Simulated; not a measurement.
Molecular dynamics, with input and output: BCl₂F₂ (part 1 of 5)

The run: molecular dynamics of BCl₂F₂, multiplicity 2. Method and program: UKS PBE0-D4/def2-SVP.

It belongs to a series of runs on one base structure; here: dynamics from the highest image of the converged band. Figures and captions count atoms from 1; the log counts them from 0 in places.

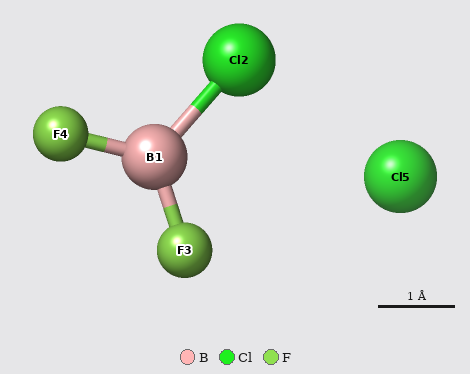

Fig. 1: The starting structure (ball-and-stick view, seen at a tilt; atoms are numbered from 1 in the order of the input).

## Input
```yaml
crystal:
  periodic: [false, false, false]
  atoms:
    - { symbol: B, position_ang: [-0.106974, -0.013153, 0.279294] }
    - { symbol: Cl, position_ang: [-1.160365, -0.240456, 1.6674] }
    - { symbol: F, position_ang: [1.187972, -0.050572, 0.416456] }
    - { symbol: F, position_ang: [-0.641391, 0.186128, -0.896627] }
    - { symbol: Cl, position_ang: [0.720758, 0.118051, 3.773475] }
magnetization:
  spin_polarized: true
  initial_magnetization: 1
basis:
  gaussian: { orbitals: def2-SVP }
hamiltonian:
  xc: pbe0
  dispersion: d4
md:
  timestep: 0.5
  n_steps: 200
  ensemble: nve
  temperature: 300.0
  initial_velocities: maxwell_boltzmann
  seed: 3057
```

Launch command:
```bash
dft run input.yaml --threads 2 --pin off --max-ram 3072MiB --backend cpu --events-out ev --progress --plain --runs-dir out
```

## What the program printed
```
Engine: dft, x86_64-unknown-linux-gnu
Functional definition: PBE0
  parameter a = 0.25
  parameter kappa = 0.804
  parameter beta = 0.06672455060314922
  exchange = (1 - a)*pbe_x(kappa = kappa, mu = beta*pi^2/3) + a*exact_x
  correlation = pbe_c(beta = beta)
787 factors; integrals over basis functions are off by at most 3.2e-4 eV
mean field evaluation 1: about -31128.9011 eV, gradient 2.4e1 eV
mean field evaluation 2: about -31127.2425 eV, gradient 3.5e1 eV
mean field evaluation 4: about -31131.1766 eV, gradient 9.6e-1 eV
mean field evaluation 8: about -31131.2501 eV, gradient 4.0e-2 eV
mean field evaluation 16: about -31131.2501 eV, gradient 2.4e-3 eV
mean field evaluation 32: about -31131.2445 eV, gradient 8.4e-1 eV
mean field -31131.25014507 eV, -1144.0523413122 hartree, gradient 1.1e-5 eV, S^2 0.752226; 4 other end points of the search recorded, 0 dependent functions left out
the calculation of the forces begins
reference -31131.25016527 eV, -1144.0523420543 hartree; 29, 28 occupied and 49, 50 virtual orbitals, 787 factors
md step     0: t =     0.00 fs  T =   300.0 K  F+E_penalty+E_count = -31131.34537533 eV  E_kin = 0.116334 eV  conserved = -31131.22904133 eV  (97 SCF iters)
these checks for a lower state are left out or cut short: starts, cluster_reference, orbital_swaps, neighbouring_geometries, increment
787 factors; integrals over basis functions are off by at most 3.1e-4 eV
mean field -31131.24875123 eV, -1144.0522900895 hartree, gradient 1.1e-5 eV, S^2 0.752228; 0 other end points of the search recorded, 0 dependent functions left out
the calculation of the forces begins
reference -31131.24877142 eV, -1144.0522908315 hartree; 29, 28 occupied and 49, 50 virtual orbitals, 787 factors
md step     1: t =     0.50 fs  T =   296.6 K  F+E_penalty+E_count = -31131.34403856 eV  E_kin = 0.114998 eV  conserved = -31131.22904022 eV  (50 SCF iters)
[... from here on the SCF iterations and repeated set-up lines of each step are left out, up to the last step ...]
md step     2: t =     1.00 fs  T =   286.5 K  F+E_penalty+E_count = -31131.34013792 eV  E_kin = 0.111112 eV  conserved = -31131.22902584 eV  (48 SCF iters)
md step     3: t =     1.50 fs  T =   270.6 K  F+E_penalty+E_count = -31131.33392550 eV  E_kin = 0.104927 eV  conserved = -31131.22899857 eV  (52 SCF iters)
md step     4: t =     2.00 fs  T =   249.9 K  F+E_penalty+E_count = -31131.32585700 eV  E_kin = 0.096897 eV  conserved = -31131.22895999 eV  (49 SCF iters)
md step     5: t =     2.50 fs  T =   226.0 K  F+E_penalty+E_count = -31131.31656515 eV  E_kin = 0.087652 eV  conserved = -31131.22891288 eV  (52 SCF iters)
md step     6: t =     3.00 fs  T =   201.0 K  F+E_penalty+E_count = -31131.30681386 eV  E_kin = 0.077953 eV  conserved = -31131.22886125 eV  (52 SCF iters)
md step     7: t =     3.50 fs  T =   177.0 K  F+E_penalty+E_count = -31131.29743473 eV  E_kin = 0.068625 eV  conserved = -31131.22880988 eV  (50 SCF iters)
md step     8: t =     4.00 fs  T =   156.0 K  F+E_penalty+E_count = -31131.28925104 eV  E_kin = 0.060487 eV  conserved = -31131.22876393 eV  (53 SCF iters)
md step     9: t =     4.50 fs  T =   139.9 K  F+E_penalty+E_count = -31131.28299652 eV  E_kin = 0.054268 eV  conserved = -31131.22872830 eV  (49 SCF iters)
md step    10: t =     5.00 fs  T =   130.3 K  F+E_penalty+E_count = -31131.27923851 eV  E_kin = 0.050532 eV  conserved = -31131.22870698 eV  (51 SCF iters)
md step    11: t =     5.50 fs  T =   127.9 K  F+E_penalty+E_count = -31131.27831572 eV  E_kin = 0.049613 eV  conserved = -31131.22870247 eV  (88 SCF iters)
md step    12: t =     6.00 fs  T =   133.0 K  F+E_penalty+E_count = -31131.28029970 eV  E_kin = 0.051584 eV  conserved = -31131.22871536 eV  (46 SCF iters)
md step    13: t =     6.50 fs  T =   145.0 K  F+E_penalty+E_count = -31131.28498570 eV  E_kin = 0.056241 eV  conserved = -31131.22874423 eV  (46 SCF iters)
md step    14: t =     7.00 fs  T =   162.8 K  F+E_penalty+E_count = -31131.29191478 eV  E_kin = 0.063129 eV  conserved = -31131.22878588 eV  (48 SCF iters)
md step    15: t =     7.50 fs  T =   184.6 K  F+E_penalty+E_count = -31131.30042379 eV  E_kin = 0.071588 eV  conserved = -31131.22883578 eV  (47 SCF iters)
md step    16: t =     8.00 fs  T =   208.4 K  F+E_penalty+E_count = -31131.30971616 eV  E_kin = 0.080827 eV  conserved = -31131.22888873 eV  (45 SCF iters)
md step    17: t =     8.50 fs  T =   232.1 K  F+E_penalty+E_count = -31131.31894368 eV  E_kin = 0.090004 eV  conserved = -31131.22893950 eV  (50 SCF iters)
md step    18: t =     9.00 fs  T =   253.5 K  F+E_penalty+E_count = -31131.32728889 eV  E_kin = 0.098305 eV  conserved = -31131.22898349 eV  (50 SCF iters)
md step    19: t =     9.50 fs  T =   270.8 K  F+E_penalty+E_count = -31131.33403886 eV  E_kin = 0.105022 eV  conserved = -31131.22901698 eV  (50 SCF iters)
md step    20: t =    10.00 fs  T =   282.6 K  F+E_penalty+E_count = -31131.33864362 eV  E_kin = 0.109606 eV  conserved = -31131.22903764 eV  (50 SCF iters)
md step    21: t =    10.50 fs  T =   288.1 K  F+E_penalty+E_count = -31131.34075495 eV  E_kin = 0.111711 eV  conserved = -31131.22904441 eV  (50 SCF iters)
md step    22: t =    11.00 fs  T =   286.8 K  F+E_penalty+E_count = -31131.34024456 eV  E_kin = 0.111207 eV  conserved = -31131.22903748 eV  (46 SCF iters)
md step    23: t =    11.50 fs  T =   279.0 K  F+E_penalty+E_count = -31131.33720252 eV  E_kin = 0.108184 eV  conserved = -31131.22901808 eV  (50 SCF iters)
md step    24: t =    12.00 fs  T =   265.4 K  F+E_penalty+E_count = -31131.33191859 eV  E_kin = 0.102930 eV  conserved = -31131.22898835 eV  (52 SCF iters)
md step    25: t =    12.50 fs  T =   247.3 K  F+E_penalty+E_count = -31131.32484947 eV  E_kin = 0.095898 eV  conserved = -31131.22895099 eV  (49 SCF iters)
md step    26: t =    13.00 fs  T =   226.1 K  F+E_penalty+E_count = -31131.31657586 eV  E_kin = 0.087667 eV  conserved = -31131.22890907 eV  (46 SCF iters)
md step    27: t =    13.50 fs  T =   203.4 K  F+E_penalty+E_count = -31131.30775314 eV  E_kin = 0.078887 eV  conserved = -31131.22886600 eV  (48 SCF iters)
md step    28: t =    14.00 fs  T =   181.1 K  F+E_penalty+E_count = -31131.29905881 eV  E_kin = 0.070234 eV  conserved = -31131.22882491 eV  (49 SCF iters)
md step    29: t =    14.50 fs  T =   160.8 K  F+E_penalty+E_count = -31131.29114130 eV  E_kin = 0.062353 eV  conserved = -31131.22878877 eV  (46 SCF iters)
md step    30: t =    15.00 fs  T =   143.9 K  F+E_penalty+E_count = -31131.28457287 eV  E_kin = 0.055813 eV  conserved = -31131.22875998 eV  (51 SCF iters)
md step    31: t =    15.50 fs  T =   131.7 K  F+E_penalty+E_count = -31131.27981024 eV  E_kin = 0.051070 eV  conserved = -31131.22874038 eV  (46 SCF iters)
md step    32: t =    16.00 fs  T =   124.9 K  F+E_penalty+E_count = -31131.27716510 eV  E_kin = 0.048434 eV  conserved = -31131.22873092 eV  (45 SCF iters)
md step    33: t =    16.50 fs  T =   123.9 K  F+E_penalty+E_count = -31131.27678708 eV  E_kin = 0.048055 eV  conserved = -31131.22873207 eV  (46 SCF iters)
md step    34: t =    17.00 fs  T =   128.7 K  F+E_penalty+E_count = -31131.27865825 eV  E_kin = 0.049915 eV  conserved = -31131.22874324 eV  (50 SCF iters)
md step    35: t =    17.50 fs  T =   138.8 K  F+E_penalty+E_count = -31131.28260079 eV  E_kin = 0.053838 eV  conserved = -31131.22876329 eV  (50 SCF iters)
md step    36: t =    18.00 fs  T =   153.4 K  F+E_penalty+E_count = -31131.28829488 eV  E_kin = 0.059504 eV  conserved = -31131.22879053 eV  (48 SCF iters)
md step    37: t =    18.50 fs  T =   171.4 K  F+E_penalty+E_count = -31131.29530531 eV  E_kin = 0.066482 eV  conserved = -31131.22882293 eV  (44 SCF iters)
md step    38: t =    19.00 fs  T =   191.5 K  F+E_penalty+E_count = -31131.30311401 eV  E_kin = 0.074256 eV  conserved = -31131.22885827 eV  (93 SCF iters)
md step    39: t =    19.50 fs  T =   212.1 K  F+E_penalty+E_count = -31131.31115606 eV  E_kin = 0.082262 eV  conserved = -31131.22889424 eV  (49 SCF iters)
md step    40: t =    20.00 fs  T =   231.9 K  F+E_penalty+E_count = -31131.31885673 eV  E_kin = 0.089928 eV  conserved = -31131.22892872 eV  (48 SCF iters)
md step    41: t =    20.50 fs  T =   249.4 K  F+E_penalty+E_count = -31131.32566736 eV  E_kin = 0.096708 eV  conserved = -31131.22895946 eV  (48 SCF iters)
md step    42: t =    21.00 fs  T =   263.3 K  F+E_penalty+E_count = -31131.33109981 eV  E_kin = 0.102115 eV  conserved = -31131.22898465 eV  (48 SCF iters)
md step    43: t =    21.50 fs  T =   272.7 K  F+E_penalty+E_count = -31131.33475683 eV  E_kin = 0.105754 eV  conserved = -31131.22900277 eV  (53 SCF iters)
md step    44: t =    22.00 fs  T =   276.8 K  F+E_penalty+E_count = -31131.33635826 eV  E_kin = 0.107346 eV  conserved = -31131.22901227 eV  (43 SCF iters)
md step    45: t =    22.50 fs  T =   275.3 K  F+E_penalty+E_count = -31131.33576287 eV  E_kin = 0.106751 eV  conserved = -31131.22901230 eV  (53 SCF iters)
md step    46: t =    23.00 fs  T =   268.1 K  F+E_penalty+E_count = -31131.33298278 eV  E_kin = 0.103980 eV  conserved = -31131.22900239 eV  (49 SCF iters)
md step    47: t =    23.50 fs  T =   255.8 K  F+E_penalty+E_count = -31131.32819024 eV  E_kin = 0.099208 eV  conserved = -31131.22898264 eV  (50 SCF iters)
md step    48: t =    24.00 fs  T =   239.2 K  F+E_penalty+E_count = -31131.32171442 eV  E_kin = 0.092760 eV  conserved = -31131.22895396 eV  (54 SCF iters)
md step    49: t =    24.50 fs  T =   219.5 K  F+E_penalty+E_count = -31131.31402619 eV  E_kin = 0.085108 eV  conserved = -31131.22891800 eV  (54 SCF iters)
md step    50: t =    25.00 fs  T =   198.1 K  F+E_penalty+E_count = -31131.30571024 eV  E_kin = 0.076833 eV  conserved = -31131.22887729 eV  (55 SCF iters)
md step    51: t =    25.50 fs  T =   176.9 K  F+E_penalty+E_count = -31131.29742405 eV  E_kin = 0.068589 eV  conserved = -31131.22883509 eV  (49 SCF iters)
md step    52: t =    26.00 fs  T =   157.4 K  F+E_penalty+E_count = -31131.28984577 eV  E_kin = 0.061051 eV  conserved = -31131.22879512 eV  (52 SCF iters)
md step    53: t =    26.50 fs  T =   141.5 K  F+E_penalty+E_count = -31131.28361465 eV  E_kin = 0.054853 eV  conserved = -31131.22876128 eV  (46 SCF iters)
md step    54: t =    27.00 fs  T =   130.3 K  F+E_penalty+E_count = -31131.27926983 eV  E_kin = 0.050533 eV  conserved = -31131.22873716 eV  (46 SCF iters)
md step    55: t =    27.50 fs  T =   125.0 K  F+E_penalty+E_count = -31131.27719445 eV  E_kin = 0.048469 eV  conserved = -31131.22872553 eV  (45 SCF iters)
md step    56: t =    28.00 fs  T =   126.0 K  F+E_penalty+E_count = -31131.27757246 eV  E_kin = 0.048844 eV  conserved = -31131.22872798 eV  (51 SCF iters)
md step    57: t =    28.50 fs  T =   133.1 K  F+E_penalty+E_count = -31131.28036456 eV  E_kin = 0.051620 eV  conserved = -31131.22874459 eV  (46 SCF iters)
md step    58: t =    29.00 fs  T =   145.8 K  F+E_penalty+E_count = -31131.28530704 eV  E_kin = 0.056533 eV  conserved = -31131.22877391 eV  (46 SCF iters)
md step    59: t =    29.50 fs  T =   162.8 K  F+E_penalty+E_count = -31131.29193478 eV  E_kin = 0.063122 eV  conserved = -31131.22881313 eV  (45 SCF iters)
md step    60: t =    30.00 fs  T =   182.5 K  F+E_penalty+E_count = -31131.29962566 eV  E_kin = 0.070767 eV  conserved = -31131.22885838 eV  (46 SCF iters)
md step    61: t =    30.50 fs  T =   203.1 K  F+E_penalty+E_count = -31131.30766128 eV  E_kin = 0.078756 eV  conserved = -31131.22890526 eV  (46 SCF iters)
md step    62: t =    31.00 fs  T =   222.7 K  F+E_penalty+E_count = -31131.31529641 eV  E_kin = 0.086347 eV  conserved = -31131.22894929 eV  (50 SCF iters)
md step    63: t =    31.50 fs  T =   239.4 K  F+E_penalty+E_count = -31131.32182963 eV  E_kin = 0.092843 eV  conserved = -31131.22898640 eV  (46 SCF iters)
md step    64: t =    32.00 fs  T =   251.8 K  F+E_penalty+E_count = -31131.32666745 eV  E_kin = 0.097654 eV  conserved = -31131.22901335 eV  (46 SCF iters)
md step    65: t =    32.50 fs  T =   258.8 K  F+E_penalty+E_count = -31131.32937587 eV  E_kin = 0.100348 eV  conserved = -31131.22902786 eV  (47 SCF iters)
md step    66: t =    33.00 fs  T =   259.6 K  F+E_penalty+E_count = -31131.32971601 eV  E_kin = 0.100687 eV  conserved = -31131.22902914 eV  (37 SCF iters)
md step    67: t =    33.50 fs  T =   254.4 K  F+E_penalty+E_count = -31131.32766011 eV  E_kin = 0.098643 eV  conserved = -31131.22901724 eV  (46 SCF iters)
md step    68: t =    34.00 fs  T =   243.4 K  F+E_penalty+E_count = -31131.32338947 eV  E_kin = 0.094396 eV  conserved = -31131.22899349 eV  (46 SCF iters)
md step    69: t =    34.50 fs  T =   227.7 K  F+E_penalty+E_count = -31131.31727401 eV  E_kin = 0.088314 eV  conserved = -31131.22896016 eV  (47 SCF iters)
md step    70: t =    35.00 fs  T =   208.7 K  F+E_penalty+E_count = -31131.30983620 eV  E_kin = 0.080916 eV  conserved = -31131.22892033 eV  (49 SCF iters)
md step    71: t =    35.50 fs  T =   187.8 K  F+E_penalty+E_count = -31131.30170278 eV  E_kin = 0.072825 eV  conserved = -31131.22887754 eV  (50 SCF iters)
md step    72: t =    36.00 fs  T =   166.9 K  F+E_penalty+E_count = -31131.29354829 eV  E_kin = 0.064713 eV  conserved = -31131.22883555 eV  (50 SCF iters)
md step    73: t =    36.50 fs  T =   147.6 K  F+E_penalty+E_count = -31131.28603559 eV  E_kin = 0.057238 eV  conserved = -31131.22879798 eV  (50 SCF iters)
md step    74: t =    37.00 fs  T =   131.5 K  F+E_penalty+E_count = -31131.27975867 eV  E_kin = 0.050991 eV  conserved = -31131.22876795 eV  (50 SCF iters)
md step    75: t =    37.50 fs  T =   119.8 K  F+E_penalty+E_count = -31131.27519309 eV  E_kin = 0.046445 eV  conserved = -31131.22874780 eV  (50 SCF iters)
md step    76: t =    38.00 fs  T =   113.3 K  F+E_penalty+E_count = -31131.27265874 eV  E_kin = 0.043920 eV  conserved = -31131.22873887 eV  (46 SCF iters)
md step    77: t =    38.50 fs  T =   112.3 K  F+E_penalty+E_count = -31131.27229819 eV  E_kin = 0.043557 eV  conserved = -31131.22874140 eV  (92 SCF iters)
md step    78: t =    39.00 fs  T =   116.9 K  F+E_penalty+E_count = -31131.27407204 eV  E_kin = 0.045317 eV  conserved = -31131.22875460 eV  (46 SCF iters)
md step    79: t =    39.50 fs  T =   126.3 K  F+E_penalty+E_count = -31131.27777076 eV  E_kin = 0.048994 eV  conserved = -31131.22877679 eV  (50 SCF iters)
md step    80: t =    40.00 fs  T =   139.9 K  F+E_penalty+E_count = -31131.28304069 eV  E_kin = 0.054235 eV  conserved = -31131.22880567 eV  (45 SCF iters)
md step    81: t =    40.50 fs  T =   156.2 K  F+E_penalty+E_count = -31131.28942010 eV  E_kin = 0.060582 eV  conserved = -31131.22883859 eV  (50 SCF iters)
md step    82: t =    41.00 fs  T =   174.1 K  F+E_penalty+E_count = -31131.29638104 eV  E_kin = 0.067508 eV  conserved = -31131.22887283 eV  (53 SCF iters)
md step    83: t =    41.50 fs  T =   192.0 K  F+E_penalty+E_count = -31131.30337246 eV  E_kin = 0.074467 eV  conserved = -31131.22890588 eV  (51 SCF iters)
md step    84: t =    42.00 fs  T =   208.7 K  F+E_penalty+E_count = -31131.30986068 eV  E_kin = 0.080925 eV  conserved = -31131.22893559 eV  (54 SCF iters)
md step    85: t =    42.50 fs  T =   222.8 K  F+E_penalty+E_count = -31131.31536470 eV  E_kin = 0.086404 eV  conserved = -31131.22896023 eV  (50 SCF iters)
md step    86: t =    43.00 fs  T =   233.4 K  F+E_penalty+E_count = -31131.31948477 eV  E_kin = 0.090506 eV  conserved = -31131.22897861 eV  (49 SCF iters)
md step    87: t =    43.50 fs  T =   239.7 K  F+E_penalty+E_count = -31131.32192332 eV  E_kin = 0.092934 eV  conserved = -31131.22898970 eV  (50 SCF iters)
md step    88: t =    44.00 fs  T =   241.1 K  F+E_penalty+E_count = -31131.32249997 eV  E_kin = 0.093507 eV  conserved = -31131.22899315 eV  (43 SCF iters)
md step    89: t =    44.50 fs  T =   237.7 K  F+E_penalty+E_count = -31131.32115909 eV  E_kin = 0.092170 eV  conserved = -31131.22898882 eV  (49 SCF iters)
md step    90: t =    45.00 fs  T =   229.5 K  F+E_penalty+E_count = -31131.31797220 eV  E_kin = 0.088995 eV  conserved = -31131.22897688 eV  (52 SCF iters)
md step    91: t =    45.50 fs  T =   217.1 K  F+E_penalty+E_count = -31131.31313484 eV  E_kin = 0.084177 eV  conserved = -31131.22895788 eV  (53 SCF iters)
md step    92: t =    46.00 fs  T =   201.2 K  F+E_penalty+E_count = -31131.30695765 eV  E_kin = 0.078025 eV  conserved = -31131.22893269 eV  (49 SCF iters)
md step    93: t =    46.50 fs  T =   183.0 K  F+E_penalty+E_count = -31131.29985145 eV  E_kin = 0.070949 eV  conserved = -31131.22890257 eV  (49 SCF iters)
md step    94: t =    47.00 fs  T =   163.6 K  F+E_penalty+E_count = -31131.29230567 eV  E_kin = 0.063436 eV  conserved = -31131.22886926 eV  (53 SCF iters)
md step    95: t =    47.50 fs  T =   144.5 K  F+E_penalty+E_count = -31131.28485972 eV  E_kin = 0.056025 eV  conserved = -31131.22883492 eV  (53 SCF iters)
md step    96: t =    48.00 fs  T =   127.0 K  F+E_penalty+E_count = -31131.27806767 eV  E_kin = 0.049266 eV  conserved = -31131.22880208 eV  (50 SCF iters)
md step    97: t =    48.50 fs  T =   112.7 K  F+E_penalty+E_count = -31131.27245757 eV  E_kin = 0.043684 eV  conserved = -31131.22877341 eV  (53 SCF iters)
md step    98: t =    49.00 fs  T =   102.5 K  F+E_penalty+E_count = -31131.26848822 eV  E_kin = 0.039737 eV  conserved = -31131.22875167 eV  (37 SCF iters)
md step    99: t =    49.50 fs  T =    97.4 K  F+E_penalty+E_count = -31131.26650651 eV  E_kin = 0.037767 eV  conserved = -31131.22873921 eV  (46 SCF iters)
md step   100: t =    50.00 fs  T =    97.9 K  F+E_penalty+E_count = -31131.26671057 eV  E_kin = 0.037973 eV  conserved = -31131.22873776 eV  (50 SCF iters)
md step   101: t =    50.50 fs  T =   104.1 K  F+E_penalty+E_count = -31131.26912283 eV  E_kin = 0.040375 eV  conserved = -31131.22874819 eV  (50 SCF iters)
md step   102: t =    51.00 fs  T =   115.5 K  F+E_penalty+E_count = -31131.27357743 eV  E_kin = 0.044807 eV  conserved = -31131.22877026 eV  (49 SCF iters)
md step   103: t =    51.50 fs  T =   131.3 K  F+E_penalty+E_count = -31131.27972449 eV  E_kin = 0.050922 eV  conserved = -31131.22880262 eV  (46 SCF iters)
md step   104: t =    52.00 fs  T =   150.1 K  F+E_penalty+E_count = -31131.28705224 eV  E_kin = 0.058209 eV  conserved = -31131.22884286 eV  (50 SCF iters)
md step   105: t =    52.50 fs  T =   170.3 K  F+E_penalty+E_count = -31131.29492572 eV  E_kin = 0.066038 eV  conserved = -31131.22888770 eV  (46 SCF iters)
md step   106: t =    53.00 fs  T =   190.1 K  F+E_penalty+E_count = -31131.30263900 eV  E_kin = 0.073706 eV  conserved = -31131.22893335 eV  (45 SCF iters)
md step   107: t =    53.50 fs  T =   207.6 K  F+E_penalty+E_count = -31131.30947585 eV  E_kin = 0.080500 eV  conserved = -31131.22897571 eV  (46 SCF iters)
md step   108: t =    54.00 fs  T =   221.2 K  F+E_penalty+E_count = -31131.31477402 eV  E_kin = 0.085763 eV  conserved = -31131.22901093 eV  (46 SCF iters)
md step   109: t =    54.50 fs  T =   229.4 K  F+E_penalty+E_count = -31131.31798650 eV  E_kin = 0.088951 eV  conserved = -31131.22903562 eV  (49 SCF iters)
md step   110: t =    55.00 fs  T =   231.3 K  F+E_penalty+E_count = -31131.31873483 eV  E_kin = 0.089688 eV  conserved = -31131.22904720 eV  (52 SCF iters)
md step   111: t =    55.50 fs  T =   226.4 K  F+E_penalty+E_count = -31131.31685416 eV  E_kin = 0.087805 eV  conserved = -31131.22904896 eV  (49 SCF iters)
md step   112: t =    56.00 fs  T =   215.0 K  F+E_penalty+E_count = -31131.31239718 eV  E_kin = 0.083366 eV  conserved = -31131.22903107 eV  (53 SCF iters)
md step   113: t =    56.50 fs  T =   197.7 K  F+E_penalty+E_count = -31131.30566591 eV  E_kin = 0.076666 eV  conserved = -31131.22899944 eV  (42 SCF iters)
md step   114: t =    57.00 fs  T =   175.9 K  F+E_penalty+E_count = -31131.29717387 eV  E_kin = 0.068217 eV  conserved = -31131.22895661 eV  (45 SCF iters)
```

The PBE0-D4/def2-SVP dynamics run behind this (5 atoms in its input) took 6.5 min on 2 threads of Intel Xeon Platinum 8488C (Sapphire Rapids), with a peak memory of 0.25 GiB. The host was shared, so the time is rough. The program was a development build.
